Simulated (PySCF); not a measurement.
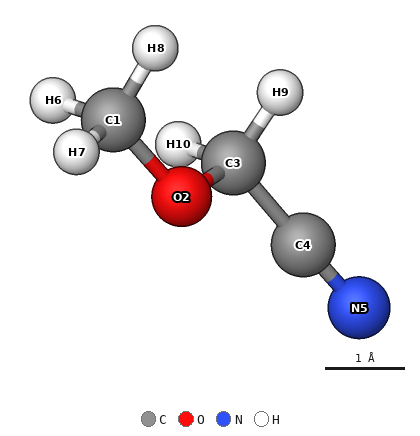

Fig. 1: The structure as given in the input (ball-and-stick view, seen at a tilt; atoms are numbered from 1 in the order of the input).

## Single-point calculation, with input and output: C$_{3}$H$_{5}$NO

C$_{3}$H$_{5}$NO, SMILES COCC#N, computed with CCSD(T)/3-21G, RHF (PySCF 2.14.0).

The geometry comes from this level: PBE0-D4/def2-TZVP.

## Input file (input.py)
```python
from pyscf import gto, scf, cc

mol = gto.Mole()
mol.atom = '''
C      0.004724    -0.306325    -2.852353
O      1.265361    -0.210327    -0.515328
C     -0.410637     0.219208     1.474175
C      0.979445     0.302734     3.853530
N      2.015015     0.379457     5.758751
H     -0.965272     1.481167    -3.263557
H      1.433357    -0.644586    -4.293836
H     -1.385925    -1.845507    -2.900163
H     -1.842672    -1.283502     1.609669
H     -1.423720     2.022007     1.248731
'''
mol.verbose = 3
mol.charge = 0
mol.unit = 'bohr'
mol.basis = '3-21g'
mol.max_memory = 1860
mol.build()

mf = scf.RHF(mol)
mf.conv_tol = 1e-10
mf.kernel()
if not mf.converged:
    mf = mf.newton().run(mf.mo_coeff, mf.mo_occ)

mycc = cc.CCSD(mf, frozen=5)
mycc.kernel()
e_t = mycc.ccsd_t()
energy = mycc.e_tot + e_t
print('E(%s) = %.9f' % ('CCSD(T)', energy))
```

Launch command:
```bash
OMP_NUM_THREADS=1 python input.py
```

## Output
```
converged SCF energy = -244.42127866219
E(CCSD) = -244.9452184032642  E_corr = -0.5239397410738293
CCSD(T) correction = -0.0155987314730296
E(CCSD(T)) = -244.960817135
```

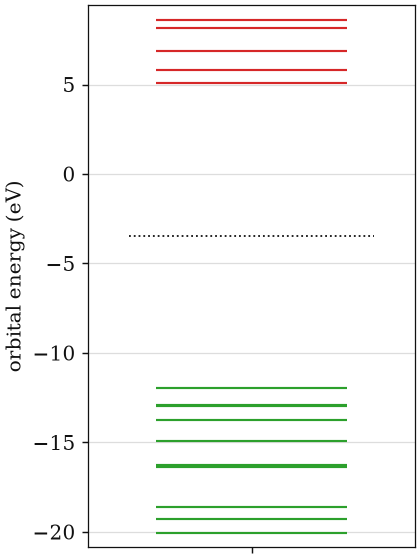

Fig. 2: Orbital energies near the frontier (SCF reference); the dotted line parts filled from empty levels, and levels within 0.02 eV of each other stand side by side. Highest filled −11.96 eV, lowest empty 5.06 eV, 17.02 eV apart.

## Results in brief

- outcome: converged
- total energy: −244.960817 hartree
- SCF energy: −244.421279 hartree
- correlation energy: −0.539538 hartree
- (T) correction: −0.015599 hartree
- basis functions: 55
- T1 diagnostic: 0.011
- HOMO of the SCF reference: −11.96 eV
- LUMO of the SCF reference: 5.06 eV
- hardware: 1 thread of Arm Neoverse V2, 24 GiB of memory available, shared host
- wall time: 6.6 s
- peak memory: 0.17 GiB
